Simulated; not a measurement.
# Heat capacity of Ti₂CO₂ from its phonons

A single layer of Ti₂CO₂ with a hexagonal cell, 4.4 Å from its lowest to its highest nuclei; a = 3.029 Å in the plane. The phonons behind the curve were computed with PBE by density-functional perturbation theory on 4 × 4 × 1 wavevectors (a plane-wave cutoff of 420 eV and 20 × 20 × 1 k-points).

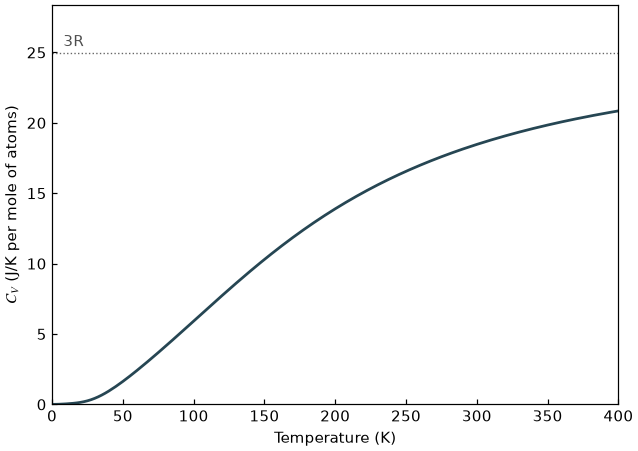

At 300 K the heat capacity is 18.4 J/K per mole of atoms, 74 % of the classical 3R = 24.9. It passes half of the classical value at 179 K. The highest phonon frequency is 748 cm⁻¹, which corresponds to 1076 K: far below that temperature the stiffest modes are hardly excited. The calculation is harmonic and at constant volume, so a measured heat capacity at constant pressure lies somewhat higher at high temperature.

The run (DFPT phonons, PBE, Ti2CO2, 5 atoms, k-mesh 20×20×1, cutoff 420 eV, q-mesh 4×4×1) took 33 min on 4 threads of Arm Neoverse V1, shared host.
